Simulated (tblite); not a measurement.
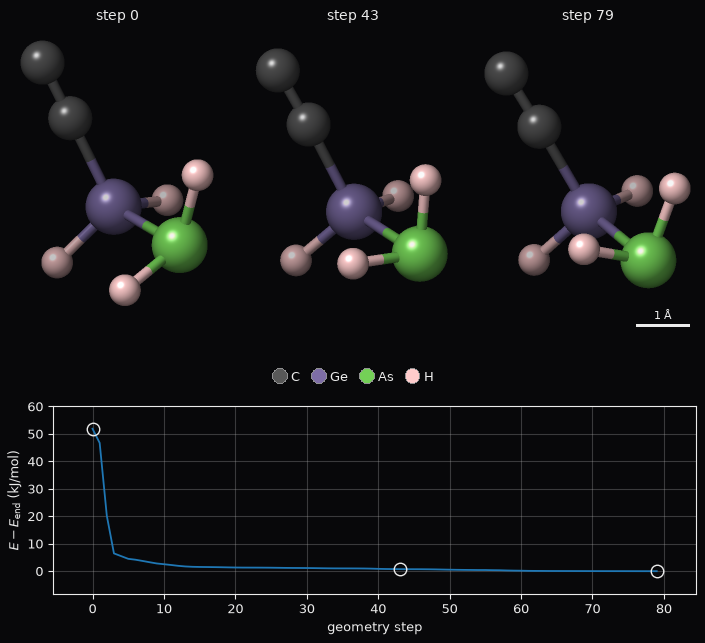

Frames of a relaxation of C$_{2}$H$_{4}$AsGe (multiplicity 2), marked on the history of the run. A ball-and-stick model, seen from a free direction.

All numbers below come from GFN2-xTB geometry optimisation, gas phase (tblite). 

Describe the path.

Answer. An H atom moves most after the best rigid fit: 0.80 Å. By element the largest moves are H 0.80 Å, As 0.30 Å, C 0.26 Å, Ge 0.16 Å. Some distances before and after: As–H 1.598 → 1.500 Å, As–H 1.575 → 1.500 Å, Ge–H 1.544 → 1.523 Å, C–Ge 1.904 → 1.922 Å. Among the angles between lasting bonds that change: H–As–H 108.5° → 89.7°, Ge–As–H 104.8° → 91.0°, As–Ge–H 106.1° → 114.8°. Among other motions, groups turn about As–Ge by about 30°. Over 79 geometry steps the energy falls by 51.9 kJ/mol. The run took 0.48 s on 1 thread of Arm Neoverse N1, with other jobs on the host. From step 0 to 43: an H atom moves most (0.52 Å), energy −51.1 kJ/mol. From step 43 to 79: an H atom moves most (0.34 Å), energy −0.75 kJ/mol.

```json
{"step": "0", "E − E(0), kJ/mol": "0.00"}
{"step": "1", "E − E(0), kJ/mol": "-5.16"}
{"step": "2", "E − E(0), kJ/mol": "-31.70"}
{"step": "3", "E − E(0), kJ/mol": "-45.41"}
{"step": "4", "E − E(0), kJ/mol": "-46.39"}
{"step": "5", "E − E(0), kJ/mol": "-47.38"}
{"step": "6", "E − E(0), kJ/mol": "-47.70"}
{"step": "7", "E − E(0), kJ/mol": "-48.15"}
{"step": "8", "E − E(0), kJ/mol": "-48.62"}
{"step": "9", "E − E(0), kJ/mol": "-49.08"}
{"step": "10", "E − E(0), kJ/mol": "-49.35"}
{"step": "14", "E − E(0), kJ/mol": "-50.29"}
{"step": "17", "E − E(0), kJ/mol": "-50.40"}
{"step": "21", "E − E(0), kJ/mol": "-50.57"}
{"step": "25", "E − E(0), kJ/mol": "-50.62"}
{"step": "28", "E − E(0), kJ/mol": "-50.71"}
{"step": "32", "E − E(0), kJ/mol": "-50.81"}
{"step": "35", "E − E(0), kJ/mol": "-50.87"}
{"step": "39", "E − E(0), kJ/mol": "-50.95"}
{"step": "43", "E − E(0), kJ/mol": "-51.14"}
{"step": "46", "E − E(0), kJ/mol": "-51.17"}
{"step": "50", "E − E(0), kJ/mol": "-51.34"}
{"step": "54", "E − E(0), kJ/mol": "-51.46"}
{"step": "57", "E − E(0), kJ/mol": "-51.54"}
{"step": "61", "E − E(0), kJ/mol": "-51.77"}
{"step": "64", "E − E(0), kJ/mol": "-51.82"}
{"step": "68", "E − E(0), kJ/mol": "-51.84"}
{"step": "72", "E − E(0), kJ/mol": "-51.86"}
{"step": "75", "E − E(0), kJ/mol": "-51.87"}
{"step": "79", "E − E(0), kJ/mol": "-51.88"}
```
